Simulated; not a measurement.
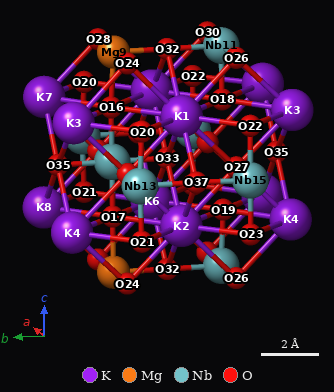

This is the input geometry for a relaxation of a defect cell of composition K8MgNb6O24. A ball-and-stick model of the atoms within 5.0 Å of the atom that moves most (axes of the cell of the calculation (origin shifted)), seen from a free direction.

These are results of an electronic-structure code, DFT, PBEsol, PAW, plane waves, not measurements.

Input file:
```yaml
crystal:
  lattice:
    - [7.972960, 0.000000, 0.000000]
    - [0.000000, 7.972960, 0.000000]
    - [0.000000, 0.000000, 7.972960]
  atoms:
    - { symbol: K, position: [0.994272, 0.001515, 0.999472] }
    - { symbol: K, position: [0.999443, 0.001845, 0.500234] }
    - { symbol: K, position: [0.997592, 0.494935, 0.996941] }
    - { symbol: K, position: [0.998254, 0.502275, 0.499718] }
    - { symbol: K, position: [0.503608, 0.004097, 0.000997] }
    - { symbol: K, position: [0.499422, 0.005591, 0.500097] }
    - { symbol: K, position: [0.500622, 0.497104, 0.002158] }
    - { symbol: K, position: [0.506325, 0.497791, 0.498975] }
    - { symbol: Mg, position: [0.243160, 0.247984, 0.249453], spin: 0.154 }
    - { symbol: Nb, position: [0.250220, 0.252252, 0.749864] }
    - { symbol: Nb, position: [0.254909, 0.752303, 0.246983] }
    - { symbol: Nb, position: [0.749371, 0.246521, 0.247558] }
    - { symbol: Nb, position: [0.752804, 0.256703, 0.752224] }
    - { symbol: Nb, position: [0.748798, 0.752447, 0.254155] }
    - { symbol: Nb, position: [0.746311, 0.752776, 0.749616] }
    - { symbol: O, position: [0.247583, 0.258118, 0.997855], spin: 0.154 }
    - { symbol: O, position: [0.246586, 0.251011, 0.501482], spin: 0.154 }
    - { symbol: O, position: [0.248240, 0.750200, 0.003485], spin: 0.154 }
    - { symbol: O, position: [0.251371, 0.744303, 0.501898], spin: 0.154 }
    - { symbol: O, position: [0.749041, 0.249528, 0.999820] }
    - { symbol: O, position: [0.750383, 0.248418, 0.499326] }
    - { symbol: O, position: [0.753141, 0.751564, 0.995838] }
    - { symbol: O, position: [0.748292, 0.751079, 0.503365] }
    - { symbol: O, position: [0.001796, 0.249000, 0.252374], spin: 0.154 }
    - { symbol: O, position: [0.997210, 0.247717, 0.751103] }
    - { symbol: O, position: [0.002175, 0.750707, 0.247562] }
    - { symbol: O, position: [0.998133, 0.750804, 0.751712], spin: 0.154 }
    - { symbol: O, position: [0.501822, 0.250737, 0.249274], spin: 0.154 }
    - { symbol: O, position: [0.499969, 0.250026, 0.743849] }
    - { symbol: O, position: [0.504582, 0.749887, 0.250034] }
    - { symbol: O, position: [0.502691, 0.748843, 0.751259], spin: 0.154 }
    - { symbol: O, position: [0.255780, 0.999427, 0.245852], spin: 0.154 }
    - { symbol: O, position: [0.251666, 0.001643, 0.751245], spin: 0.154 }
    - { symbol: O, position: [0.253242, 0.499439, 0.250397], spin: 0.154 }
    - { symbol: O, position: [0.253395, 0.500408, 0.749065], spin: 0.154 }
    - { symbol: O, position: [0.750233, 0.000229, 0.248998] }
    - { symbol: O, position: [0.749515, 0.999175, 0.753827] }
    - { symbol: O, position: [0.747808, 0.497942, 0.249631] }
    - { symbol: O, position: [0.750561, 0.503145, 0.749691] }
  symmetry: { detect: false }
kpoints:
  mp_grid: { grid: [1, 1, 1], shift: [0.25, 0.25, 0.25] }
hamiltonian:
  xc: pbesol
magnetization:
  spin_polarized: true
  initial_magnetization: 2
  spin_locking: { lock_magnetization: hard }
scf:
  occupations: { method: fermi_dirac, width: 0.01 }
relax:
  f_tol: 0.03
  max_steps: 80
  escape_saddle: false
  adjacent_minimum: "off"
output:
  forces: true
  eigenvalues: true
  populations: true
```

Run as
```bash
dft run in.yaml --threads 8 --pin off --max-ram 118750MiB --runs-dir r --events-out ev --progress --plain --backend cuda --devices 0, --max-vram 170GiB
```

> Predict the outcome.

The energy falls by 1.321 eV per cell of the calculation in 14 geometry steps. The largest force component goes from 2.1 to 0.016 eV/Å. The atom that moves furthest is O33 (0.42 Å along [−1 3 −3]). Largest moves by element: O 0.42 Å, Nb 0.24 Å, K 0.23 Å, Mg 0.08 Å. The cell doesn't change. Some distances before and after: K2–O33 2.837 → 2.558 Å, K6–O33 2.813 → 2.603 Å, K4–O19 2.792 → 2.600 Å, K8–O19 2.828 → 2.636 Å. Among the angles between lasting bonds that change: O17–Nb10–O33 90.0° → 71.5°, O33–Nb10–O35 178.9° → 160.4°, K1–O33–K6 178.4° → 162.1°. The program noted that the starting moments weren't kept. The run took 19 s on 1 × NVIDIA GB200 with 8 threads of Arm Neoverse-V2, peak memory 1.7 GiB.

The structure at the end:

```xyz
39
Lattice="7.9730 0.0000 0.0000 0.0000 7.9730 0.0000 0.0000 0.0000 7.9730" Properties=species:S:1:pos:R:3 pbc="T T T"
K     0.1660    7.9338    7.8869
K     0.0588    7.9599    3.9983
K     0.0524    4.0498    0.0038
K     7.9251    3.9391    3.9555
K     3.8321    7.9282    7.8875
K     3.9184    7.9481    4.0382
K     3.9411    4.0851    7.9535
K     4.0097    3.9952    3.9916
Mg    1.9935    1.9395    2.0303
Nb    2.0125    2.2469    6.0389
Nb    1.9982    5.9601    1.9205
Nb    5.9158    2.0295    1.9886
Nb    5.9951    1.9873    6.0087
Nb    6.0035    6.0438    2.0053
Nb    5.9918    6.0024    5.9897
O     1.9938    2.0965    7.9447
O     1.9834    1.9520    4.0864
O     1.9919    5.8942    0.1303
O     1.9340    5.6171    4.0811
O     5.9899    1.9710    7.9656
O     5.9719    1.9727    3.9899
O     6.0414    5.9878    0.0029
O     6.0171    5.9850    3.9655
O     7.9019    1.9412    1.9761
O     7.9522    2.0764    6.0285
O     7.9551    5.9909    2.0464
O     7.9034    5.9018    5.8616
O     4.0405    1.9289    1.9675
O     4.0165    2.0732    6.0300
O     4.0220    5.9780    2.0472
O     4.1488    5.9639    5.9305
O     2.0182    7.8630    2.1452
O     1.9421    0.3041    5.6999
O     1.9923    4.0123    2.1987
O     1.9479    4.0946    5.7379
O     5.9733    7.9533    1.9712
O     6.0166    0.0260    5.9771
O     5.9581    3.9904    1.9648
O     5.9949    3.9580    5.9856
```

The end point in the same view:

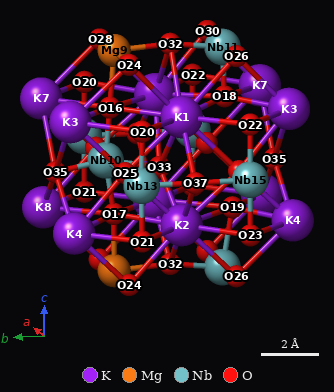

Limits of the set-up: the periodic images lie only 8.0 Å apart, so the values are limited by the cell's size.
